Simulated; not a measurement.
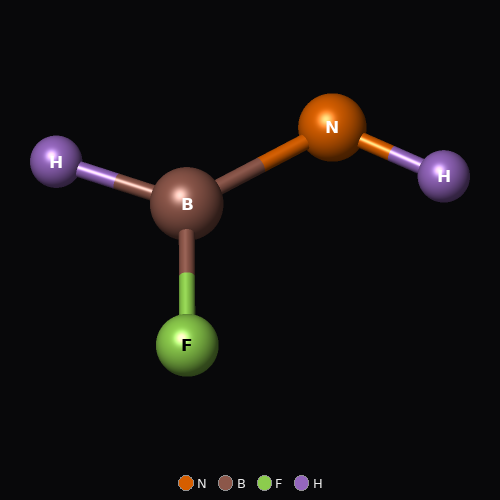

(Drawn from a calculation with the program.)

Rendered structure (ball-and-stick style).

Charge −1, singlet. Geometry: atoms displaced at random (about 0.05 Å) from a stationary point of GFN2-xTB.

Count the atoms of each element.

BFH₂N⁻, 5 atoms: 1 boron, 1 fluorine, 2 hydrogen and 1 nitrogen.

Name some functional groups or characteristic bonds that it holds.

Among them: B–H bond.

Time and hardware: the CCSD(T)/def2-TZVPPD run behind this (5 atoms in its input) took 68 s (wall time) on 4 threads (processor not recorded). The program was a development build.
